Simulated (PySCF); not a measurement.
# C4H8GeSi: a tour of settings

Which settings matter for C4H8GeSi (`C=C[SiH2]C#[C][GeH3]`)?

Computed with PySCF 2.14.0, with density-fitted response routines of our own, on a single molecule, in the gas phase or a continuum. Atoms are numbered from 0 throughout.

## Step 1: Starting geometry

14 atoms, charge 0, multiplicity 1; geometry from: GFN2-xTB.

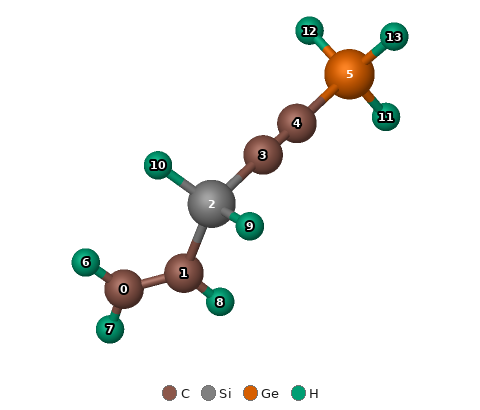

The starting geometry (carbon brown, silicon grey, germanium orange, hydrogen teal), atoms numbered.

## Step 2: Ultraviolet spectrum: HCTH407/6-311G**

The job: settings as JSON, then the geometry in Å.

```
{"job": {"kind": "uv", "xc": "HCTH407", "basis": "6-311G**", "nstates": 6, "ntriplets": 0, "tda": false, "scf": {"aux": "def2-qzvpp-jkfit"}, "grid": 1}, "charge": 0, "multiplicity": 1}
C     -3.221413    -0.309994    -0.174296
C     -2.222958     0.507396     0.118336
Si    -0.896897     1.067997    -1.097087
C      0.746156     0.655604    -0.340231
C      1.813698     0.387060     0.165871
Ge     3.480294    -0.035163     0.954533
H     -3.343972    -0.727256    -1.161397
H     -3.965019    -0.605554     0.551136
H     -2.154491     0.891425     1.129980
H     -0.963354     2.524987    -1.277641
H     -1.021428     0.359945    -2.375431
H      3.392236     0.162026     2.431125
H      3.821436    -1.457755     0.659546
H      4.535035     0.858835     0.393390
```

Level: TDDFT HCTH407/6-311G**, vertical, gas phase, core orbitals frozen in the response.

On the command line:

```bash
OMP_NUM_THREADS=1 python probes_run.py task.json out
```

The driver reads the jobs from task.json and runs them one after another.

The program printed:

```text
final grid: 54328 points
cycle   1  E = -2524.6679683413  dE = -1.572e+00  |g| = 1.696e+00  |ddm| = 3.140e+00
cycle   2  E = -2524.4945749916  dE =  1.734e-01  |g| = 1.363e+00  |ddm| = 1.812e+00
cycle   3  E = -2524.7111914235  dE = -2.166e-01  |g| = 6.625e-01  |ddm| = 1.637e+00
cycle   4  E = -2524.7521710565  dE = -4.098e-02  |g| = 4.099e-01  |ddm| = 6.224e-01
cycle   5  E = -2524.7956172085  dE = -4.345e-02  |g| = 5.743e-02  |ddm| = 2.856e-01
cycle   6  E = -2524.7961842494  dE = -5.670e-04  |g| = 3.568e-02  |ddm| = 6.500e-02
cycle   7  E = -2524.7965266002  dE = -3.424e-04  |g| = 9.951e-03  |ddm| = 3.003e-02
cycle   8  E = -2524.7965528951  dE = -2.629e-05  |g| = 2.903e-03  |ddm| = 9.523e-03
cycle   9  E = -2524.7965552883  dE = -2.393e-06  |g| = 3.629e-04  |ddm| = 2.986e-03
cycle  10  E = -2524.7965553266  dE = -3.836e-08  |g| = 8.562e-05  |ddm| = 5.188e-04
cycle  11  E = -2524.7965553288  dE = -2.151e-09  |g| = 2.648e-05  |ddm| = 1.173e-04
cycle  12  E = -2524.7965553289  dE = -1.269e-10  |g| = 1.393e-05  |ddm| = 3.102e-05
converged SCF energy = -2524.7965553289

Static polarisability (au): isotropic 99.136, principal 73.650 81.867 141.890

Singlet excitations
state   eV       nm        f      main configurations
  1   5.3742    230.7   0.00195   H-1->L 0.91
  2   5.4283    228.4   0.03425   H->L 0.79
  3   5.7556    215.4   0.00330   H->L+1 0.68, H-1->L+1 0.21
  4   5.8870    210.6   0.01771   H-1->L+2 0.35, H-2->L 0.13, H-2->L+1 0.13
  5   5.9008    210.1   0.00755   H->L+2 0.54, H-1->L+1 0.36
  6   6.0065    206.4   0.00252   H-2->L+1 0.49, H-1->L+2 0.33
```

Wall time 21 s (1 thread of Intel Xeon Platinum 8488C, shared host); peak memory 0.62 GiB.

Frontier orbitals and where they lie:

```
orbital     eV                       atoms
 HOMO−3  -8.01  C1 28 %, Si2 20 %, C0 11 %
 HOMO−2  -7.10    C1 38 %, C0 37 %, C3 8 %
 HOMO−1  -6.85    C3 39 %, C4 38 %, H9 5 %
   HOMO  -6.79   C4 34 %, C3 33 %, C1 11 %
   LUMO  -1.52    C0 34 %, C1 27 %, C4 9 %
 LUMO+1  -1.10  C3 26 %, C4 25 %, Si2 15 %
 LUMO+2  -0.95  C3 22 %, C4 18 %, Si2 17 %
```

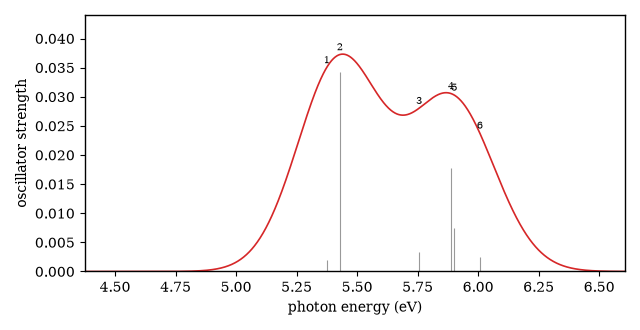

Absorption spectrum from the 6 singlet states computed; above the last one it falls off for lack of states. Lines are broadened to a width of 0.40 eV (Gaussian).

Ground-state properties from the same run:

```
           property  computed
  dipole moment (D)      0.60
polarisability (Å³)     14.69
 HOMO–LUMO gap (eV)      5.27
      −ε(HOMO) (eV)      6.79
```

## Step 3: J couplings: BHandHLYP/6-311G**

Settings changed since step 2:

```diff
@@ -1,2 +1,2 @@
-{"job": {"kind": "uv", "xc": "HCTH407", "basis": "6-311G**", "nstates": 6, "ntriplets": 0, "tda": false, "scf": {"aux": "def2-qzvpp-jkfit"}, "grid": 1}, "charge": 0, "multiplicity": 1}
+{"job": {"kind": "j", "xc": "BHandHLYP", "basis": "6-311G**", "scf": {"damp": 0.2}, "grid": 3}, "charge": 0, "multiplicity": 1}
 C     -3.221413    -0.309994    -0.174296
```

With the program's defaults for keys left out, this is: BHandHLYP/6-311G** indirect spin-spin coupling, non-relativistic, gas phase.

The program printed:

```text
damping 0.20 in the first 6 cycles
final grid: 174760 points
cycle   1  E = -2523.4554307713  dE = -1.394e+00  |g| = 1.329e+00  |ddm| = 3.012e+00
cycle   2  E = -2523.5077939427  dE = -5.236e-02  |g| = 5.229e-01  |ddm| = 7.468e-01
cycle   3  E = -2523.5221075358  dE = -1.431e-02  |g| = 3.601e-01  |ddm| = 5.485e-01
cycle   4  E = -2523.5267738288  dE = -4.666e-03  |g| = 2.443e-01  |ddm| = 2.929e-01
cycle   5  E = -2523.5280629441  dE = -1.289e-03  |g| = 1.834e-01  |ddm| = 2.206e-01
cycle   6  E = -2523.5230385765  dE =  5.024e-03  |g| = 2.391e-01  |ddm| = 2.155e-01
cycle   7  E = -2523.5083869814  dE =  1.465e-02  |g| = 3.492e-01  |ddm| = 3.173e-01
cycle   8  E = -2523.5316602566  dE = -2.327e-02  |g| = 3.992e-02  |ddm| = 2.070e-01
cycle   9  E = -2523.5319407531  dE = -2.805e-04  |g| = 1.015e-03  |ddm| = 2.469e-02
cycle  10  E = -2523.5319409648  dE = -2.117e-07  |g| = 3.723e-04  |ddm| = 1.804e-03
cycle  11  E = -2523.5319409946  dE = -2.981e-08  |g| = 1.469e-04  |ddm| = 3.972e-04
cycle  12  E = -2523.5319409999  dE = -5.274e-09  |g| = 2.849e-05  |ddm| = 1.445e-04
cycle  13  E = -2523.5319410001  dE = -2.156e-10  |g| = 8.751e-06  |ddm| = 3.683e-05
converged SCF energy = -2523.5319410001

Indirect spin-spin couplings (Hz)
  i      j    bonds     total        FC       PSO       DSO        SD
  0 C    1 C    1     82.682    92.538    -9.993     0.136         -
  0 C    2 Si   2     -0.007     0.179    -0.080     0.029    -0.135
  0 C    3 C    3      3.930     3.898     0.065    -0.033         -
  0 C    4 C    4      0.413     0.432     0.009    -0.027         -
  0 C    6 H    1    160.690   159.877     0.223     0.591         -
  0 C    7 H    1    163.211   162.476     0.183     0.552         -
  0 C    8 H    2     -9.685    -7.642    -1.535    -0.508         -
  0 C    9 H    3      4.957     5.117     0.159    -0.319         -
  0 C   10 H    3      1.813     1.952    -0.122    -0.017         -
  1 C    2 Si   1    -81.586   -81.921     1.802    -0.089    -1.377
  1 C    3 C    2      2.729     2.731    -0.033     0.031         -
  1 C    4 C    3      2.477     2.527    -0.046    -0.005         -
  1 C    6 H    2     -3.187    -1.307    -1.373    -0.507         -
  1 C    7 H    2     -6.275    -4.399    -1.318    -0.558         -
  1 C    8 H    1    152.781   151.773     0.186     0.822         -
  1 C    9 H    2      4.890     5.068    -0.008    -0.170         -
  1 C   10 H    2      6.434     6.747    -0.098    -0.215         -
  1 C   11 H    5      0.875     0.888     0.015    -0.028         -
  1 C   13 H    5      0.688     0.804     0.076    -0.192         -
  2 Si   3 C    1    -94.442   -95.245     1.734    -0.106    -0.825
  2 Si   4 C    2    -12.375   -11.193    -0.647     0.038    -0.574
  2 Si   6 H    3    -13.106   -13.137     0.036    -0.006     0.000
  2 Si   7 H    3    -21.009   -21.073    -0.261     0.296     0.029
  2 Si   8 H    2     -6.342    -6.543     0.071     0.153    -0.022
  2 Si   9 H    1   -215.355  -215.959     0.730    -0.230     0.103
  2 Si  10 H    1   -218.045  -218.668     0.768    -0.239     0.093
  2 Si  11 H    4      1.550     1.491    -0.073     0.143    -0.012
  2 Si  12 H    4      1.652     1.593    -0.072     0.143    -0.012
  2 Si  13 H    4      1.592     1.534    -0.071     0.142    -0.013
  3 C    4 C    1    153.578   146.462     6.916     0.199         -
  3 C    6 H    4     -1.041    -1.008     0.078    -0.110         -
  3 C    7 H    4     -0.374    -0.361     0.159    -0.172         -
  3 C    8 H    3      0.567     0.467    -0.009     0.109         -
  3 C    9 H    2      6.096     6.207    -0.020    -0.091         -
  3 C   10 H    2      6.401     6.523    -0.025    -0.098         -
  3 C   11 H    3      4.779     4.812     0.386    -0.419         -
  3 C   12 H    3      4.736     4.770     0.384    -0.418         -
  3 C   13 H    3      4.883     4.917     0.386    -0.420         -
  4 C    7 H    5      0.249     0.244     0.118    -0.113         -
  4 C    9 H    3      4.865     4.640     0.396    -0.171         -
  4 C   10 H    3      4.679     4.460     0.393    -0.174         -
  4 C   11 H    2      5.556     6.060     0.096    -0.601         -
  4 C   12 H    2      5.540     6.046     0.096    -0.602         -
  4 C   13 H    2      5.680     6.187     0.098    -0.604         -
  6 H    7 H    2     -1.679    -1.461     3.225    -3.444         -
  6 H    8 H    3     19.147    20.105     2.299    -3.258         -
  6 H    9 H    4     -1.992    -1.515     0.555    -1.032         -
  6 H   10 H    4      0.284    -0.119    -0.812     1.215         -
  6 H   11 H    7     -0.211    -0.014     0.270    -0.466         -
  6 H   13 H    7     -0.352    -0.001     0.306    -0.657         -
  7 H    8 H    3     14.680    15.065     0.227    -0.612         -
  7 H    9 H    4     -1.261    -0.887     0.906    -1.281         -
  7 H   10 H    4     -0.736    -0.466     0.966    -1.236         -
  7 H   13 H    7     -0.316     0.047     0.358    -0.721         -
  8 H    9 H    3      0.424     0.596     0.390    -0.562         -
  8 H   10 H    3      6.833     7.725     1.423    -2.315         -
  8 H   12 H    6     -0.308    -0.007     0.211    -0.512         -
  8 H   13 H    6     -0.480    -0.025     0.282    -0.737         -
  9 H   10 H    2      7.976     9.195     0.923    -2.142         -
  9 H   11 H    5     -0.160     0.161     0.289    -0.611         -
  9 H   12 H    5      0.803     1.354     0.449    -1.000         -
  9 H   13 H    5      1.220     1.397     0.180    -0.357         -
 10 H   11 H    5      0.672     1.220     0.444    -0.992         -
 10 H   12 H    5      1.251     1.429     0.176    -0.354         -
 10 H   13 H    5     -0.213     0.121     0.286    -0.620         -
 11 H   12 H    2      4.058     7.597     1.476    -5.014         -
 11 H   13 H    2      4.106     7.642     1.477    -5.013         -
 12 H   13 H    2      4.249     7.790     1.479    -5.020         -
```

Wall time 49 s (1 thread of Intel Xeon Platinum 8488C, shared host); peak memory 0.94 GiB.

This basis has no tight s functions, so the Fermi-contact terms are rough.

Couplings of 1 Hz or more, nine at most for each number of bonds, with means over like pairs (isotopes 13C, 1H, 29Si):

| pair | bonds | J (Hz) | Fermi contact (Hz) | dihedral (°) |
| --- | --- | --- | --- | --- |
| Si2–H9 | 1 | -216.7 | -217.3 | – |
| C0–H7 | 1 | 163.2 | 162.5 | – |
| C0–H6 | 1 | 160.7 | 159.9 | – |
| C3–C4 | 1 | 153.6 | 146.5 | – |
| C1–H8 | 1 | 152.8 | 151.8 | – |
| Si2–C3 | 1 | -94.4 | -95.2 | – |
| C0–C1 | 1 | 82.7 | 92.5 | – |
| C1–Si2 | 1 | -81.6 | -81.9 | – |
| Si2–C4 | 2 | -12.4 | -11.2 | – |
| C0–H8 | 2 | -9.7 | -7.6 | – |
| H9–H10 | 2 | 8.0 | 9.2 | – |
| Si2–H8 | 2 | -6.3 | -6.5 | – |
| C1–H7 | 2 | -6.3 | -4.4 | – |
| C3–H9 | 2 | 6.2 | 6.4 | – |
| C1–H9 | 2 | 5.7 | 5.9 | – |
| C4–H11 | 2 | 5.6 | 6.1 | – |
| H11–H12 | 2 | 4.1 | 7.7 | – |
| Si2–H7 | 3 | -21.0 | -21.1 | -180 |
| H6–H8 | 3 | 19.1 | 20.1 | -180 |
| H7–H8 | 3 | 14.7 | 15.1 | 0 |
| Si2–H6 | 3 | -13.1 | -13.1 | 0 |
| C3–H11 | 3 | 4.8 | 4.8 | – |
| C4–H9 | 3 | 4.8 | 4.5 | – |
| C0–C3 | 3 | 3.9 | 3.9 | -125 |
| H8–H9 | 3 | 3.6 | 4.2 | – |
| C0–H9 | 3 | 3.4 | 3.5 | – |
| Si2–H11 | 4 | 1.6 | 1.5 | – |
| C3–H6 | 4 | -1.0 | -1.0 | – |

The spin-dipole term was solved for some atoms only; pairs without it lack that part.

The response was solved for the nuclei of C, H, Si alone, so couplings that need other nuclei can be missing.

Quadrupole couplings from the field gradients of the same density:

```csv
atom,isotope,eQq/h (MHz),η
Ge5,73Ge,-37.1,0.01
```

(Part 1 of 2 ends here.)
